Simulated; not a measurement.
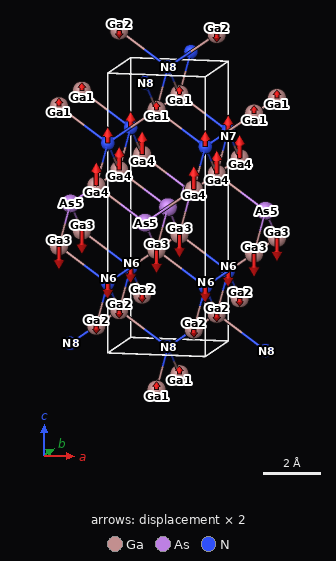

A relaxation of a crystal of Ga4AsN3 (a generated structure, set up in P-4m2) (coarse preliminary run). The starting structure is drawn; red arrows show the displacements (the part carried along by the change of the cell is left out), 2 times their true length.

Style: ball-and-stick. Shown: the cell of the calculation, slightly off an axis.

Method: DFT PBE, scalar-relativistic, plane waves, PAW. Settings: plane-wave cutoff 420 eV; k-point mesh 6 × 6 × 2; occupations gaussian; smearing width 0.1 eV; no spin polarisation; cell and atoms relaxed; force threshold 0.04 eV/Å; at most 70 steps.

Q: Which element moves most?

A: Gallium: up to 0.44 Å, against 0.31 Å for nitrogen.

Q: Describe the change and its energy.

A: The largest moves relative to the cell, 0.44 Å, are those of Ga3 and Ga4. Ga4 goes along +c. Largest moves by element: Ga 0.44 Å, N 0.31 Å. As stays in place. Cell: a = b 3.572 → 3.426 Å (−4.1 %), c 10.104 → 9.711 Å (−3.9 %). Volume −11.6 %. Some distances before and after: Ga3–As5 2.187 → 2.384 Å, Ga1–N8 2.187 → 2.014 Å, Ga1–N7 2.187 → 2.016 Å. Bond angles that change, for instance: As5–Ga3–As5 109.5° → 91.9°, Ga3–As5–Ga3 109.5° → 91.9°, Ga3–As5–Ga4 109.5° → 118.9°. The space group stays P-4m2 (No. 115). The energy falls by 2.882 eV per cell of the calculation in 5 accepted moves (6 points after the start). The largest force component goes from 5.4 to 0.019 eV/Å. Pressure: −6.02 GPa at the start and −0.20 GPa at the end. The SCF was repeated once at an unchanged geometry on a basis and grid sized afresh for the cell, which shifted the energy by 16.5 meV per cell of the calculation at most. The run took 2.2 min on 1 thread of Intel(R) Xeon(R) Processor @ 2.50GHz (Skylake/Cascade Lake), with other jobs on the host, peak memory 0.45 GiB.
